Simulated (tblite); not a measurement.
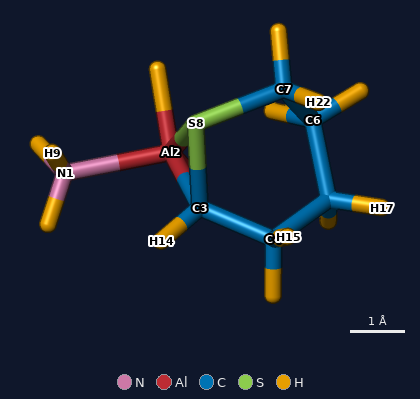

The input geometry (stick view, seen at a tilt; atoms are numbered from 1 in the order of the input). Sticks mark near contacts.

# Run report: C5H14AlNS, frequency calculation

System: C5H14AlNS.
Method: GFN2-xTB harmonic vibrations, gas phase (tblite 0.8.0).

It belongs to a series of runs on one base structure; here: constitutional isomer.

Log:
```
mode    cm-1     km/mol
  1      49.6     18.94
  2      97.6      4.82
  3     113.2     17.14
  4     132.1      3.39
  5     139.9      1.32
  6     158.1      2.32
  7     259.7      1.33
  8     271.8      3.49
  9     275.8      5.33
 10     344.7      4.24
 11     348.9     16.05
 12     376.4     15.67
 13     410.2      8.07
 14     492.4    228.54
 15     498.3    103.62
 16     537.9     19.78
 17     576.6     13.72
 18     634.3     19.02
 19     680.6     67.00
 20     708.5    436.83
 21     798.1      0.98
 22     810.7    424.85
 23     862.8      2.85
 24     904.1     12.80
 25     972.8      3.66
 26     981.5      1.77
 27    1032.2      5.74
 28    1068.2      6.43
 29    1078.7      0.52
 30    1136.5      0.77
 31    1151.7      3.66
 32    1161.4      0.13
 33    1200.8      7.63
 34    1209.6    311.22
 35    1212.0      1.86
 36    1250.8      2.64
 37    1263.1      8.25
 38    1326.2      0.46
 39    1342.5      3.58
 40    1348.0      2.34
 41    1446.9      3.20
 42    1459.0      0.96
 43    1470.3     36.71
 44    1474.0      0.91
 45    1480.4     32.50
 46    1496.3      1.30
 47    1627.5    258.11
 48    1752.0    425.29
 49    2829.8     62.00
 50    2835.9     39.84
 51    2907.1     40.80
 52    2950.8     22.69
 53    2953.5      3.80
 54    2956.9     61.44
 55    2960.5     75.86
 56    2969.3     60.87
 57    2990.0     22.13
 58    3333.4     14.16
 59    3375.1     25.04
 60    3390.2     14.70
```

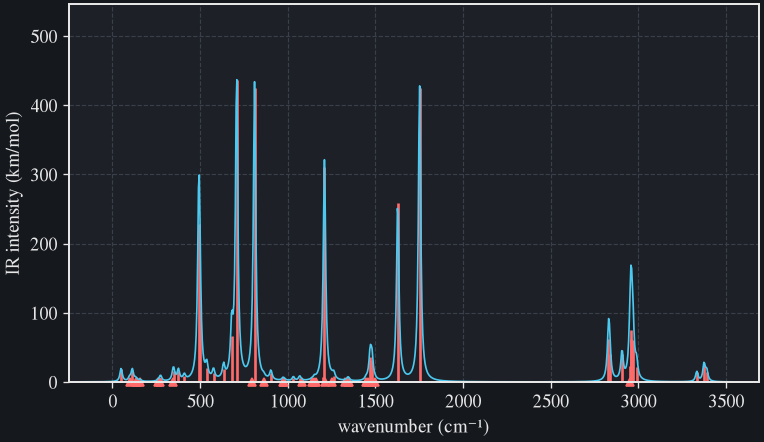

Harmonic infrared spectrum, unscaled: sticks (degenerate modes added up, dark ones marked on the axis) with a Lorentzian envelope of 16 cm⁻¹ full width, scaled to the tallest stick. 60 modes from 50 to 3390 cm⁻¹, none imaginary. The strongest line is at 708 cm⁻¹ (437 km/mol).

This output came from the following input.

The input:
```
{"job": {"kind": "ir", "xc": "GFN2-xTB", "basis": "xTB"}, "charge": 0, "multiplicity": 1}
N     -3.123058     0.605104    -0.178127
Al    -1.333467    -0.163253    -0.803936
C     -0.404154     0.097500     1.008778
C      0.803104    -0.705155     1.472117
C      1.562299    -1.264771     0.265826
C      1.565015    -0.290719    -0.912431
C      1.706198     1.156397    -0.490149
S      0.229235     1.739320     0.405316
H     -2.901063     1.553123     0.128332
H     -3.625100     0.132591     0.570251
H     -3.732098     0.680026    -0.988742
H     -1.501618    -1.653048    -1.208427
H     -1.240622     0.878676    -1.986373
H     -0.981272     0.393700     1.899292
H      1.466873    -0.081618     2.083344
H      0.463908    -1.532874     2.100504
H      2.588508    -1.506419     0.554250
H      1.074644    -2.186784    -0.061841
H      2.373315    -0.545769    -1.603295
H      0.616705    -0.391110    -1.468054
H      1.815056     1.809674    -1.355991
H      2.567181     1.294796     0.167720
```

The first line tells a small driver script what to run in tblite; the rest is the geometry in Å.

Run as:
```bash
OMP_NUM_THREADS=1 python <driver script> task.json out
```

Results in brief:

| quantity | value |
| --- | --- |
| outcome | converged |
| total energy | −682.8057 eV |
| zero-point energy | 111.3310 kcal/mol |
| hardware | 1 CPU thread, shared host |
| wall time | 1.8 s |
| peak memory | 0.18 GiB |

Hardware used: one thread of Arm Neoverse N1. The machine was shared with other jobs.
